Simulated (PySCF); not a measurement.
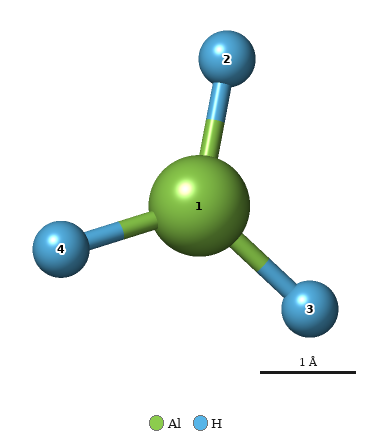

*The starting structure (ball-and-stick view, seen at a tilt; atoms are numbered from 1 in the order of the input). Sticks mark near contacts.*

Bond lengths as drawn: Al–H 1.60 Å.

# Run report: AlH$_{3}$ (charge +1), geometry relaxation

The run: geometry relaxation of AlH$_{3}$, charge +1, multiplicity 2. Method and program: PBE0-D3(BJ)/ma-def2-SVP geometry optimisation, gas phase (PySCF 2.14.0).

Input file
```
{"job": {"xc": "PBE0", "basis": "ma-def2-SVP", "d3": "d3bj", "grid": 1, "kind": "geom"}, "charge": 1, "multiplicity": 2}
Al     0.009594     0.004767    -0.023878
H      1.606520    -0.139851    -0.047161
H     -0.912229    -1.306127     0.014660
H     -0.663146     1.460026    -0.035266
```

The first line tells a small driver script what to run in PySCF; the rest is the geometry in Å.

Launch command:
```bash
OMP_NUM_THREADS=1 python <driver script> task.json out
```

Log
```
step   0  E = -243.58516220  max force = 0.051595
step   1  E = -243.59776798  max force = 0.035426
step   2  E = -243.60619997  max force = 0.016161
step   3  E = -243.61163480  max force = 0.004662
step   4  E = -243.61191225  max force = 0.006829
step   5  E = -243.61214906  max force = 0.006114
step   6  E = -243.61007901  max force = 0.018550
step   7  E = -243.61250332  max force = 0.006497
step   8  E = -243.61266802  max force = 0.003588
step   9  E = -243.61285485  max force = 0.002331
step  10  E = -243.61307288  max force = 0.001708
step  11  E = -243.61322182  max force = 0.001829
step  12  E = -243.61330668  max force = 0.000616
step  13  E = -243.61332134  max force = 0.000311
optimisation converged
```

Trajectory as extended XYZ (Å, eV, eV/Å), 14 frames, from step=0 to step=13
```
4
Properties=species:S:1:pos:R:3:forces:R:3 step=0 energy=-6628.28988
Al    0.0096    0.0048   -0.0239   -2.6531   0.2420   0.0426
H     1.6065   -0.1399   -0.0472    1.4628  -0.1323  -0.0221
H    -0.9122   -1.3061    0.0147    0.5544  -0.4862  -0.0021
H    -0.6632    1.4600   -0.0353    0.6359   0.3765  -0.0184
4
Properties=species:S:1:pos:R:3:forces:R:3 step=1 energy=-6628.63290
Al   -0.0965    0.0395   -0.0226   -1.8217   0.7617   0.0206
H     1.5756   -0.1767   -0.0460    0.8489  -0.2702  -0.0098
H    -0.8139   -1.4021    0.0146    0.4887  -0.2237  -0.0056
H    -0.6245    1.5581   -0.0377    0.4841  -0.2678  -0.0051
4
Properties=species:S:1:pos:R:3:forces:R:3 step=2 energy=-6628.86234
Al   -0.1825    0.1122   -0.0222   -0.8310   0.6717   0.0052
H     1.5260   -0.2910   -0.0434    0.3075  -0.3231   0.0001
H    -0.6649   -1.4226    0.0124    0.3460  -0.1795  -0.0042
H    -0.6378    1.6202   -0.0385    0.1775  -0.1691  -0.0011
4
Properties=species:S:1:pos:R:3:forces:R:3 step=3 energy=-6629.01023
Al   -0.2687    0.2113   -0.0222    0.2397  -0.0850  -0.0009
H     1.3976   -0.4937   -0.0379   -0.2052  -0.0076   0.0031
H    -0.4017   -1.3987    0.0074    0.0512  -0.0325  -0.0008
H    -0.6866    1.6999   -0.0389   -0.0857   0.1251  -0.0014
4
Properties=species:S:1:pos:R:3:forces:R:3 step=4 energy=-6629.01778
Al   -0.2774    0.2282   -0.0207    0.3511  -0.0206  -0.0091
H     1.3498   -0.5450   -0.0368   -0.2387   0.0909   0.0032
H    -0.3290   -1.3884    0.0055   -0.0452  -0.0416   0.0027
H    -0.7027    1.7240   -0.0396   -0.0672  -0.0287   0.0032
4
Properties=species:S:1:pos:R:3:forces:R:3 step=5 energy=-6629.02423
Al   -0.2684    0.2314   -0.0250    0.3144   0.0601   0.0033
H     1.3295   -0.5508   -0.0351   -0.1968   0.0697  -0.0001
H    -0.3159   -1.3886    0.0067   -0.0526  -0.0555  -0.0010
H    -0.7044    1.7268   -0.0383   -0.0650  -0.0743  -0.0022
4
Properties=species:S:1:pos:R:3:forces:R:3 step=6 energy=-6628.96790
Al   -0.1757    0.2717    0.0463   -0.6501   0.7654  -0.1605
H     1.1367   -0.5962   -0.0559    0.9539  -0.5254  -0.0107
H    -0.2074   -1.3892   -0.0191   -0.2143  -0.0883   0.0573
H    -0.7128    1.7325   -0.0630   -0.0895  -0.1516   0.1139
4
Properties=species:S:1:pos:R:3:forces:R:3 step=7 energy=-6629.03387
Al   -0.2145    0.2526    0.0115   -0.0404   0.3341  -0.1041
H     1.2347   -0.5714   -0.0459    0.2240  -0.1504   0.0155
H    -0.2686   -1.3905   -0.0064   -0.0947  -0.0793   0.0317
H    -0.7108    1.7281   -0.0509   -0.0889  -0.1044   0.0569
4
Properties=species:S:1:pos:R:3:forces:R:3 step=8 energy=-6629.03835
Al   -0.2082    0.2532   -0.0712    0.0283   0.1845   0.1354
H     1.2583   -0.5633   -0.0192    0.1284  -0.1248  -0.0277
H    -0.2927   -1.3908    0.0214   -0.0542  -0.0361  -0.0391
H    -0.7167    1.7197   -0.0228   -0.1025  -0.0235  -0.0686
4
Properties=species:S:1:pos:R:3:forces:R:3 step=9 energy=-6629.04343
Al   -0.2111    0.2467   -0.0263    0.1187   0.1199   0.0056
H     1.3102   -0.5503   -0.0350   -0.0720  -0.0488  -0.0004
H    -0.3330   -1.3934    0.0073    0.0094  -0.0098  -0.0025
H    -0.7253    1.7157   -0.0376   -0.0561  -0.0613  -0.0026
4
Properties=species:S:1:pos:R:3:forces:R:3 step=10 energy=-6629.04937
Al   -0.1929    0.2627   -0.0164    0.0831   0.0878  -0.0253
H     1.2794   -0.5750   -0.0377    0.0051  -0.0429   0.0052
H    -0.3056   -1.3865    0.0033   -0.0309  -0.0044   0.0072
H    -0.7401    1.7176   -0.0409   -0.0574  -0.0406   0.0129
4
Properties=species:S:1:pos:R:3:forces:R:3 step=11 energy=-6629.05342
Al   -0.1577    0.2807   -0.0197   -0.0190   0.0941  -0.0157
H     1.2628   -0.5948   -0.0367    0.0940  -0.0645   0.0023
H    -0.3005   -1.3781    0.0040   -0.0381  -0.0064   0.0050
H    -0.7639    1.7110   -0.0393   -0.0369  -0.0231   0.0084
4
Properties=species:S:1:pos:R:3:forces:R:3 step=12 energy=-6629.05573
Al   -0.1375    0.2926   -0.0241    0.0079  -0.0007  -0.0030
H     1.2714   -0.6081   -0.0357    0.0317  -0.0076   0.0000
H    -0.3086   -1.3695    0.0054   -0.0243   0.0038   0.0014
H    -0.7845    1.7038   -0.0373   -0.0153   0.0044   0.0016
4
Properties=species:S:1:pos:R:3:forces:R:3 step=13 energy=-6629.05613
Al   -0.1263    0.2945   -0.0260   -0.0098   0.0160   0.0021
H     1.2825   -0.6071   -0.0355    0.0053  -0.0078  -0.0007
H    -0.3237   -1.3669    0.0063    0.0021  -0.0067  -0.0003
H    -0.7917    1.6982   -0.0364    0.0025  -0.0016  -0.0011
```

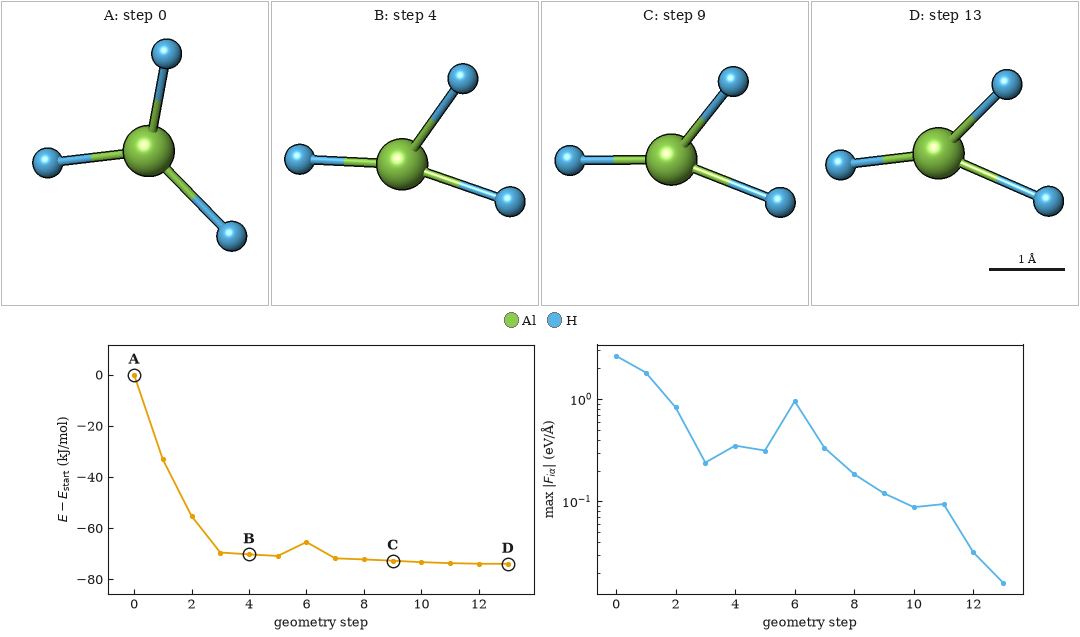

*Frames of the relaxation (ball-and-stick view, seen at a tilt) above the curves, on which the letters mark them (steps are counted from 0).*

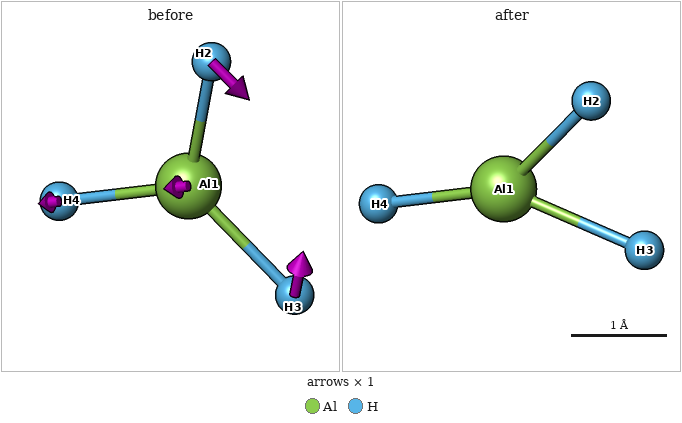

*Before (left) and after (right) the relaxation, at one scale (ball-and-stick view, seen at a tilt). The pink arrows give the displacements, at true length.*

The largest moves after the best rigid fit, 0.58 Å, are those of H2 and H3. Largest moves by element: H 0.58 Å, Al 0.32 Å. Among the contacts that change: Al1–H2 1.604 → 1.673 Å, Al1–H4 1.603 → 1.553 Å. Among the angles that change: H2–Al1–H3 120.0° → 64.2°, H2–Al1–H4 120.0° → 148.0°. After 13 geometry steps the energy has fallen by 73.9 kJ/mol. Largest force component: 2.7 eV/Å at the start, 0.016 eV/Å at the end. (Atoms are counted from 1 in the order of the input.)

Summary

```tsv
quantity	value
outcome	converged
total energy	−243.613321 hartree
⟨S²⟩	0.759
point group	C2v
hardware	1 CPU thread, shared host
wall time	5.6 s
peak memory	0.4 GiB
```

Hardware: one thread of Arm Neoverse V1. The machine was shared with other jobs.
